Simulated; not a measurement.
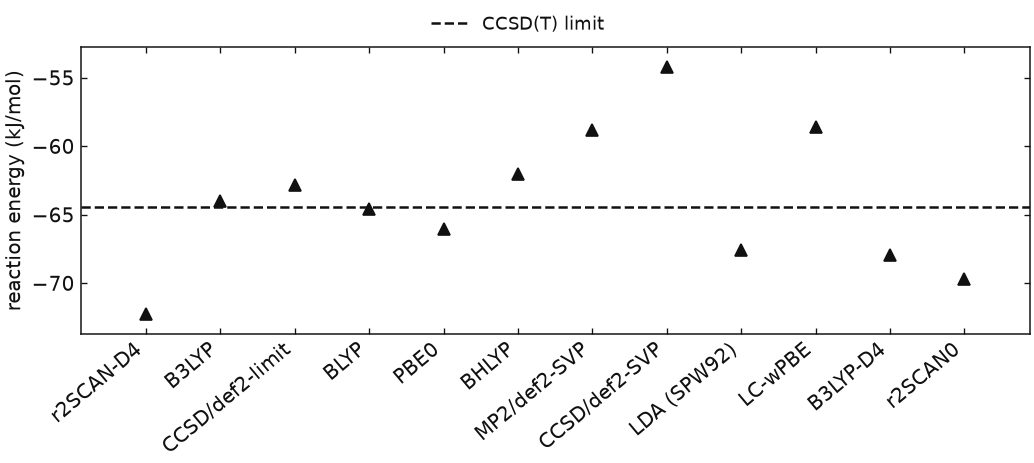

Electronic reaction energy of CH₄OSe (OC[SeH]) + PH₃O₂ (OPO) → PH₃SeO₂ (OP(O)[SeH]) + CH₄O (CO) (SMILES in brackets) at several levels (functionals in def2-TZVPP unless a basis is named), isolated molecules at PBE0-D4 triple-zeta geometries, minima by their frequencies, no zero-point or thermal terms. The line is frozen-core CCSD(T) at the basis limit (MP2 extrapolated from triple and quadruple zeta, plus CCSD(T) less MP2 in a smaller set). No dispersion term is added to B3LYP, BLYP, PBE0, BHLYP, LC-wPBE and r2SCAN0. The distance of MP2/def2-SVP and CCSD/def2-SVP to the limit includes basis error. The limit lies 7.4 kJ/mol from CCSD(T)/def2-TZVPP, so the line itself is uncertain by a part of that.

### What range do the values span, the line included?

From −72.3 kJ/mol (r2SCAN-D4) to −54.2 kJ/mol (CCSD/def2-SVP).

### What do zero-point energy and temperature add?

Zero-point change 0.1 kJ/mol; at 298.15 K and 1 bar the CCSD(T) limit plus thermal terms gives an enthalpy of reaction of −61.3 and a free energy of −64.7 kJ/mol (harmonic PBE0-D4 modes, ideal gas).

Note: no scalar relativity up to krypton; outer-core shells are correlated without core-valence functions, which makes the correlated values less sure.
